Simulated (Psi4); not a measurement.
**Interaction calculation, with input and output: SiHClO₄ (part 1 of 2)**

- system: SiHClO₄, SMILES O[Si]Cl.O=[O+][O-]
- method: HF/def2-TZVP, RHF (Psi4 1.11)

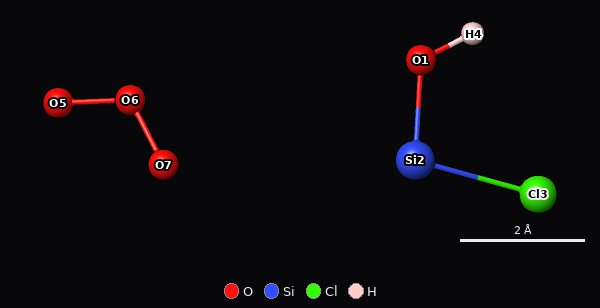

The structure (ball-and-stick view, seen on its broad side; atoms are numbered from 1 in the order of the input). Bond lengths as drawn: Cl–Si 2.11 Å, H–O 0.96 Å, O–O 1.24 Å and O–Si 1.64 Å.

Input (input.inp)
```
memory 1.6 GB

molecule molecule1 {
  0 1
  O     -0.925680     0.465220    -0.303620
  Si    -0.448080    -0.774680     0.652070
  Cl     1.648420    -0.685980     0.426480
  H     -0.274680     0.995420    -0.774930
  --
  0 1
  O     -6.158410    -2.169220     0.668100
  O     -5.138080    -1.497790     0.869730
  O     -4.313930    -1.913020     1.694870
  units angstrom
  symmetry c1
  no_reorient
  no_com
}


result, w = energy('scf/def2-TZVP', bsse_type='nocp', return_wfn=True)
print_variables()
```

Run on 1 thread of Intel Xeon (Granite Rapids), 64 GiB of memory available, shared host.

Command:
```bash
psi4 -n 1 input.inp input.out
```

Log
```
Psi4 1.11 release

  //>>>>>>>>>>>>>>>>>>>>>>>>>>>>>>>>>>>//
  //   ManyBody Setup: N-Body Levels 2 //
  //<<<<<<<<<<<<<<<<<<<<<<<<<<<<<<<<<<<//

    Model chemistry "(auto)" (§A):          3
        Number of 1-body computations:      2 (nocp: 2, cp: 0, vmfc_compute: 0)
        Number of 2-body computations:      1 (nocp: 1, cp: 0, vmfc_compute: 0)

    -----------------------------------------------------------------------
                               Psi4 1.11 release

    h
    h
    h

    -----------------------------------------------------------------------

    Memory:     1.5 GiB
    Threads:    1
                ecpint, einsums, f̶o̶r̶t̶e̶, gauxc, gcp, g̶d̶m̶a̶, geometric, g̶p̶u̶_̶d̶f̶c̶c̶,
                i̶n̶t̶e̶g̶r̶a̶t̶o̶r̶x̶x̶, i̶p̶i̶, libefp, m̶d̶i̶, m̶p̶2̶d̶, m̶r̶c̶c̶, ooo,
                o̶p̶e̶n̶f̶e̶r̶m̶i̶o̶n̶p̶s̶i̶4̶, pcmsolver, p̶s̶i̶4̶f̶o̶c̶k̶c̶i̶, p̶s̶i̶x̶a̶s̶,
                p̶y̶e̶i̶n̶s̶u̶m̶s̶, r̶e̶s̶p̶, s̶i̶m̶i̶n̶t̶, s̶n̶s̶m̶p̶2̶,
                v̶2̶r̶d̶m̶_̶c̶a̶s̶s̶c̶f̶

   => Loading Basis Set <=

    Name: DEF2-TZVP
    Role: ORBITAL
    Keyword: BASIS

         ---------------------------------------------------------
                                   SCF
                              RHF Reference
                        1 Threads,   1525 MiB Core
         ---------------------------------------------------------

  ==> Geometry <==

    Molecular point group: c1
    Full point group: C1

    Geometry (in Bohr), charge = 0, multiplicity = 1:

       Center              X                  Y                   Z               Mass
    ------------   -----------------  -----------------  -----------------  -----------------
         O           -1.749281679814     0.879138388086    -0.573758646211    15.994914619570
         SI          -0.846748482295    -1.463933034870     1.232233714627    27.976926534650
         CL           3.115062339727    -1.296314327542     0.805930397985    34.968852682000
         H           -0.519069972141     1.881071179803    -1.464405466401     1.007825032230

  Running in c1 symmetry.

  Rotational constants: A =      0.47747  B =      0.12291  C =      0.09775 [cm^-1]
  Rotational constants: A =  14314.04076  B =   3684.75795  C =   2930.40533 [MHz]
  Nuclear repulsion =  131.427960496160722

  Charge       = 0
  Multiplicity = 1
  Electrons    = 40
  Nalpha       = 20
  Nbeta        = 20

  ==> Algorithm <==

  SCF Algorithm Type is DF.
  DIIS enabled.
  MOM disabled.
  Fractional occupation disabled.
  Guess Type is SAD.
  Energy threshold   = 1.00e-06
  Density threshold  = 1.00e-06
  Integral threshold = 1.00e-12

  ==> Primary Basis <==

  Basis Set: DEF2-TZVP
    Blend: DEF2-TZVP
    Number of shells: 41
    Number of basis functions: 111
    Number of Cartesian functions: 126
    Spherical Harmonics?: true
    Max angular momentum: 3

   => Loading Basis Set <=

    Name: (DEF2-TZVP AUX)
    Role: JKFIT
    Keyword: DF_BASIS_SCF

  ==> Integral Setup <==

  DFHelper Memory: AOs need 0.035 GiB; user supplied 1.118 GiB.
  SCF_SUBTYPE=INCORE selected. In-core MEM_DF algorithm will be used.
  Using in-core AOs.

  ==> MemDFJK: Density-Fitted J/K Matrices <==

    J tasked:                   Yes
    K tasked:                   Yes
    wK tasked:                   No
    Memory [MiB]:              1144
    Algorithm:                 Core
    Schwarz Cutoff:           1E-12
    Mask sparsity (%):       2.5972
    Fitting Condition:        1E-10

   => Auxiliary Basis Set <=

  Basis Set: (DEF2-TZVP AUX)
    Blend: DEF2-UNIVERSAL-JKFIT
    Number of shells: 107
    Number of basis functions: 351
    Number of Cartesian functions: 423
    Spherical Harmonics?: true
    Max angular momentum: 4

  Minimum eigenvalue in the overlap matrix is 3.4891859142E-03.
  Reciprocal condition number of the overlap matrix is 6.4838949882E-04.
    Using symmetric orthogonalization.

  ==> Pre-Iterations <==

  SCF Guess: Superposition of Atomic Densities via on-the-fly atomic UHF (no occupation information).

   -------------------------
    Irrep   Nso     Nmo
   -------------------------
     A        111     111
   -------------------------
    Total     111     111
   -------------------------

  ==> Iterations <==

                           Total Energy        Delta E     RMS |[F,P]|

   @DF-RHF iter SAD:  -823.22787929927347   -8.23228e+02   0.00000e+00
   @DF-RHF iter   1:  -823.92124357374178   -6.93364e-01   4.37863e-03 DIIS/ADIIS
   @DF-RHF iter   2:  -823.97201784916876   -5.07743e-02   2.89223e-03 DIIS/ADIIS
   @DF-RHF iter   3:  -824.00551820538681   -3.35004e-02   3.23688e-04 DIIS/ADIIS
   @DF-RHF iter   4:  -824.00623608158776   -7.17876e-04   8.91414e-05 DIIS
   @DF-RHF iter   5:  -824.00631924118670   -8.31596e-05   2.03945e-05 DIIS
   @DF-RHF iter   6:  -824.00632607742386   -6.83624e-06   7.76879e-06 DIIS
   @DF-RHF iter   7:  -824.00632723841181   -1.16099e-06   2.01315e-06 DIIS
   @DF-RHF iter   8:  -824.00632733352938   -9.51176e-08   4.98614e-07 DIIS
  Energy and wave function converged.

  ==> Post-Iterations <==

    Orbital Energies [Eh]
    ---------------------

    Doubly Occupied:

       1A   -104.824248     2A    -68.844932     3A    -20.589344
       4A    -10.554172     5A     -8.020527     6A     -8.019831
       7A     -8.019695     8A     -6.186751     9A     -4.288871
      10A     -4.288310    11A     -4.287514    12A     -1.372167
      13A     -1.091119    14A     -0.766248    15A     -0.635426
      16A     -0.557442    17A     -0.551378    18A     -0.472657
      19A     -0.469534    20A     -0.371152

    Virtual:

      21A      0.041161    22A      0.117996    23A      0.141938
      24A      0.177188    25A      0.289455    26A      0.294546
      27A      0.304313    28A      0.340168    29A      0.367350
      30A      0.370580    31A      0.421158    32A      0.421811
      33A      0.505806    34A      0.516511    35A      0.552976
      36A      0.592369    37A      0.617694    38A      0.645516
      39A      0.652921    40A      0.673847    41A      0.754503
      42A      0.767360    43A      0.776726    44A      0.789865
      45A      0.849428    46A      0.910323    47A      1.151651
      48A      1.160749    49A      1.171231    50A      1.172569
      51A      1.177455    52A      1.230243    53A      1.292406
      54A      1.316710    55A      1.327784    56A      1.336562
      57A      1.411997    58A      1.450187    59A      1.492096
      60A      1.538063    61A      1.620887    62A      1.640710
      63A      1.875537    64A      1.890391    65A      1.951938
      66A      2.107879    67A      2.113258    68A      2.178565
      69A      2.182084    70A      2.215974    71A      2.243357
      72A      2.262785    73A      2.399189    74A      2.413792
      75A      2.422254    76A      2.463990    77A      2.498696
      78A      2.534483    79A      2.555468    80A      2.574166
      81A      2.616456    82A      2.726653    83A      2.740839
      84A      2.813170    85A      3.028113    86A      3.080358
      87A      3.126000    88A      3.279443    89A      3.736884
      90A      4.194991    91A      5.548732    92A      5.561163
      93A      5.593745    94A      5.635501    95A      5.833946
      96A      5.876687    97A      6.580616    98A      6.642532
      99A      6.778420   100A      6.851343   101A      7.007790
     102A      7.034408   103A      7.052565   104A      7.356372
     105A      7.482582   106A     10.901399   107A     11.488664
     108A     11.508053   109A     11.894013   110A     25.577349
     111A     44.985071

    Final Occupation by Irrep:
              A
    DOCC [    20 ]
    NA   [    20 ]
    NB   [    20 ]

  @DF-RHF Final Energy:  -824.00632733352938

   => Energetics <=

    Nuclear Repulsion Energy =            131.4279604961607220
    One-Electron Energy =               -1402.4459178693523427
    Two-Electron Energy =                 447.0116300396621227
    Total Energy =                       -824.0063273335294980

Computation Completed

Properties will be evaluated at   0.000000,   0.000000,   0.000000 [a0]

Properties computed using the SCF density matrix

 Multipole Moments:

 ------------------------------------------------------------------------------------
     Multipole            Electronic (a.u.)      Nuclear  (a.u.)        Total (a.u.)
 ------------------------------------------------------------------------------------

 L = 1.  Multiply by 2.5417464519 to convert [e a0] to [Debye]
 Dipole X            :        -26.6690519           26.5882576           -0.0807943
 Dipole Y            :         33.9060627          -33.6182278            0.2878350
 Dipole Z            :        -25.1213438           24.8976141           -0.2237297
 Magnitude           :                                                    0.3734055

 ------------------------------------------------------------------------------------

	total time  =          1 seconds =       0.02 minutes

    Psi4 run time: 0:00:00.87

    -----------------------------------------------------------------------
                               Psi4 1.11 release

    h
    h
    h

    -----------------------------------------------------------------------

    Memory:     1.5 GiB
    Threads:    1
                ecpint, einsums, f̶o̶r̶t̶e̶, gauxc, gcp, g̶d̶m̶a̶, geometric, g̶p̶u̶_̶d̶f̶c̶c̶,
                i̶n̶t̶e̶g̶r̶a̶t̶o̶r̶x̶x̶, i̶p̶i̶, libefp, m̶d̶i̶, m̶p̶2̶d̶, m̶r̶c̶c̶, ooo,
                o̶p̶e̶n̶f̶e̶r̶m̶i̶o̶n̶p̶s̶i̶4̶, pcmsolver, p̶s̶i̶4̶f̶o̶c̶k̶c̶i̶, p̶s̶i̶x̶a̶s̶,
                p̶y̶e̶i̶n̶s̶u̶m̶s̶, r̶e̶s̶p̶, s̶i̶m̶i̶n̶t̶, s̶n̶s̶m̶p̶2̶,
                v̶2̶r̶d̶m̶_̶c̶a̶s̶s̶c̶f̶

  ==> Geometry <==

    Molecular point group: c1
    Full point group: C1

    Geometry (in Bohr), charge = 0, multiplicity = 1:

       Center              X                  Y                   Z               Mass
    ------------   -----------------  -----------------  -----------------  -----------------
         O          -11.637708268281    -4.099231705866     1.262526024418    15.994914619570
         O           -9.709564010692    -2.830412893450     1.643551503094    15.994914619570
         O           -8.152146224396    -3.615083872523     3.202840118255    15.994914619570

  Running in c1 symmetry.

  Rotational constants: A =      0.89585  B =      0.01092  C =      0.01081 [cm^-1]
  Rotational constants: A =  26856.96141  B =    327.29955  C =    323.97429 [MHz]
  Nuclear repulsion =   70.641523574603042

  Charge       = 0
  Multiplicity = 1
  Electrons    = 24
  Nalpha       = 12
  Nbeta        = 12

  ==> Primary Basis <==

  Basis Set: DEF2-TZVP
    Blend: DEF2-TZVP
    Number of shells: 33
    Number of basis functions: 93
    Number of Cartesian functions: 108
    Spherical Harmonics?: true
    Max angular momentum: 3

  ==> Integral Setup <==

  DFHelper Memory: AOs need 0.017 GiB; user supplied 1.118 GiB.
  SCF_SUBTYPE=INCORE selected. In-core MEM_DF algorithm will be used.
  Using in-core AOs.

  ==> MemDFJK: Density-Fitted J/K Matrices <==

    J tasked:                   Yes
    K tasked:                   Yes
    wK tasked:                   No
    Memory [MiB]:              1144
    Algorithm:                 Core
    Schwarz Cutoff:           1E-12
    Mask sparsity (%):       0.3700
    Fitting Condition:        1E-10

   => Auxiliary Basis Set <=

  Basis Set: (DEF2-TZVP AUX)
    Blend: DEF2-UNIVERSAL-JKFIT
    Number of shells: 75
    Number of basis functions: 231
    Number of Cartesian functions: 279
    Spherical Harmonics?: true
    Max angular momentum: 4

  Minimum eigenvalue in the overlap matrix is 2.1424397136E-03.
  Reciprocal condition number of the overlap matrix is 4.1418437520E-04.
    Using symmetric orthogonalization.

  ==> Pre-Iterations <==

  SCF Guess: Superposition of Atomic Densities via on-the-fly atomic UHF (no occupation information).

   -------------------------
    Irrep   Nso     Nmo
   -------------------------
     A         93      93
   -------------------------
    Total      93      93
   -------------------------

  ==> Iterations <==

                           Total Energy        Delta E     RMS |[F,P]|
```

Timing: the Psi4 run behind this (7 atoms in its input) needed 6.3 s of wall time on one thread of Intel Xeon 6975P-C (Granite Rapids). The machine was shared with other jobs.
